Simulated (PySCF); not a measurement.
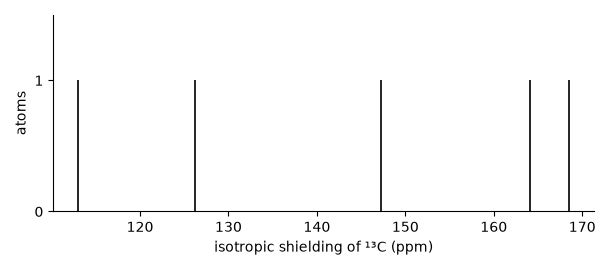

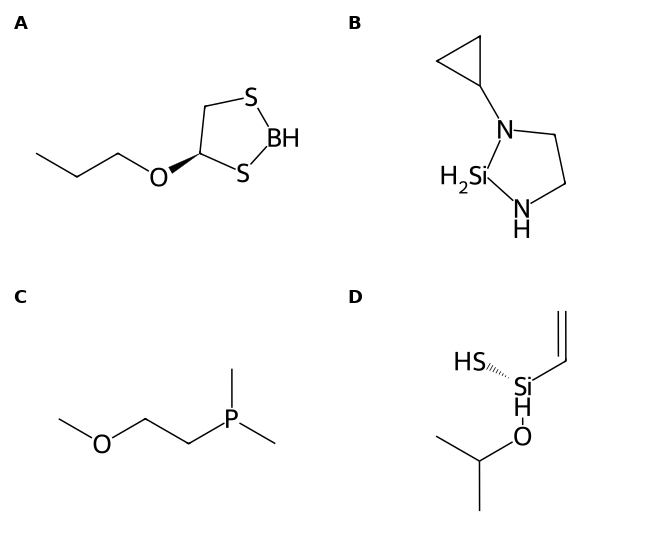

The sticks are computed shieldings of one of the molecules, for one fixed geometry (GFN2-xTB) with near-equal lines merged to their mean. Low shielding means a high chemical shift. Method: GIAO PBE0/pcSseg-1 NMR shielding, non-relativistic, gas phase (PySCF 2.14.0).

Match the spectrum to a structure.

Answer. C, `COCCP(C)C`. Its 5 C atoms give lines at 113.0, 126.2, 147.3, 164.1, 168.5 ppm.

The geometry is semi-empirical. Around B, P, Si such bond lengths and angles can be off by a tenth of an ångström or more and by several degrees, and values that hang on the shape move with them.

Time and hardware: 4 timed runs behind this (PBE0/pcSseg-1 NMR shielding; inputs of 20 atoms) took 82 s to 1.9 min of wall time each, on one thread of Intel Xeon at 2.5 GHz. The hosts were shared, so the times are rough.
